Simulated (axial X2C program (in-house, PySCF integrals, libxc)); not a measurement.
## Relativistic diatomic calculation, with input and output: YAs

System: YAs. The reference is closed-shell YAs; the roots are vertical excitation energies. The distance is the PBE0 minimum at charge 0.
Method: EOM-EE-CCSD, two-component X2C with atomic mean-field Coulomb and Gaunt terms, Y dyall-acv3z, As dyall-acv3z (cores contracted) (axial X2C program (in-house, PySCF integrals, libxc)).

### Input
```
{"zs": [39, 33], "q": 0, "bas": ["dyall-acv3z", "dyall-acv3z"], "r0": 2.84, "eom": "ee", "thr": -2.0, "nmax": 88}
```

The line is the task of a batch: nuclear charges, charge, bases, a first guess of the distance and further settings. This report covers the levels named above. The log is that of the reference distance 2.528 Å.

Hardware: 1 thread of Arm Neoverse V2, 24 GiB of memory available, shared host.

The run was one of a batch that the task file lists, launched with:
```bash
python <driver script> task.json out
```

### The program's output
```
two-component X2C + atomic mean field  HF
basis functions 289  fitting functions 1445  grid points 5800
iter        total energy     max residual
   1      -5639.978595345     3.83e-01
   2      -5640.012819150     1.14e-02
   3      -5640.013892478     7.61e-02
   4      -5640.017592534     6.29e-03
   5      -5640.017936824     1.92e-03
   6      -5640.018413100     7.68e-03
   7      -5640.018593314     3.61e-03
   8      -5640.019078590     5.95e-03
   9      -5640.019494068     1.03e-02
  10      -5640.020048082     1.02e-02
  11      -5640.020584018     4.56e-03
  12      -5640.021030275     3.01e-03
  13      -5640.021184311     3.68e-03
  14      -5640.021225484     1.21e-03
  15      -5640.021238627     8.60e-04
  16      -5640.021244867     6.46e-04
  17      -5640.021246966     1.88e-04
  18      -5640.021247301     2.81e-05
  19      -5640.021247385     5.00e-05
  20      -5640.021247416     2.48e-05
  21      -5640.021247428     4.97e-06
  22      -5640.021247431     5.43e-06
  23      -5640.021247432     2.50e-06
  24      -5640.021247432     4.13e-07
converged
one-electron -8355.22789630  Coulomb 2639.11839833  exact exchange -191.04957522  xc functional 0.00000000  nuclear repulsion 269.40311331  atomic mean-field constant -2.26528755
correlated 16  virtual 394  natural virtual 88  E(MP2) -0.436996349  MP2 remainder -0.104861897
iter   CCSD correlation   residual
   1     -0.327752250   2.23e-01
   2     -0.338897480   1.28e-01
   3     -0.344422907   6.25e-02
   4     -0.345497167   3.99e-02
   5     -0.346360153   2.93e-02
   6     -0.347186538   2.14e-02
   7     -0.347787535   1.67e-02
   8     -0.348413110   1.27e-02
   9     -0.348615603   9.53e-03
  10     -0.349015736   6.22e-03
  11     -0.349017054   3.48e-03
  12     -0.349107080   1.48e-03
  13     -0.349107394   8.06e-04
  14     -0.349106796   3.79e-04
  15     -0.349109608   2.25e-04
  16     -0.349108918   1.32e-04
  17     -0.349107594   7.99e-05
  18     -0.349107605   4.65e-05
  19     -0.349106526   3.17e-05
  20     -0.349106269   2.01e-05
  21     -0.349105479   1.67e-05
  22     -0.349104870   1.07e-05
  23     -0.349104517   6.10e-06
  24     -0.349104326   3.52e-06
  25     -0.349104213   2.01e-06
  26     -0.349104197   1.24e-06
(T) -0.02066226014827448  T1 0.1402  D1 0.3591  max T2 0.121
EOM-EE-CCSD roots
2*Omega      energy/Eh   energy/eV  one-particle weight
    0       0.01256357      0.3419      0.939
    0       0.01764306      0.4801      0.909
    0       0.02648770      0.7208      0.946
    0       0.06243598      1.6990      0.914
    0       0.06592856      1.7940      0.904
    2       0.01166116      0.3173      0.930
    2       0.01811039      0.4928      0.937
    2       0.02951469      0.8031      0.931
    2       0.06297904      1.7137      0.902
    4       0.01257768      0.3423      0.920
    4       0.06956909      1.8931      0.900
    4       0.07163908      1.9494      0.889
    6       0.07114320      1.9359      0.872
```

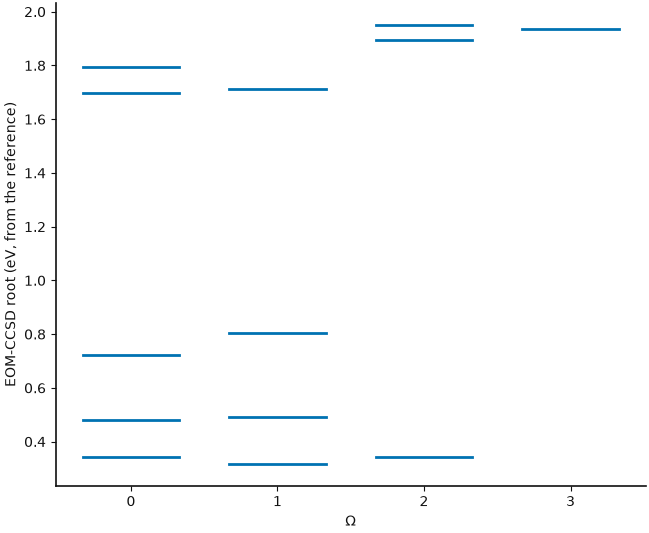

Fig. 1: EOM-CCSD roots by Ω at 2.53 Å. The lowest has Ω = 1 and lies at 0.317 eV, with one-particle weight 0.93.

### Key numbers

- outcome: converged
- HF energy of the reference YAs: −5640.02125 hartree
- MP2 energy of the reference YAs: −5640.45824 hartree
- CCSD energy of the reference YAs (with the MP2 share of the virtual spinors left out of the coupled-cluster step): −5640.47521 hartree
- CCSD(T) energy of the reference YAs: −5640.49588 hartree
- T1 diagnostic (spinor form; for a closed shell √2 times the usual value): 0.140
- wall time: 96 s
- peak memory: 1.1 GiB
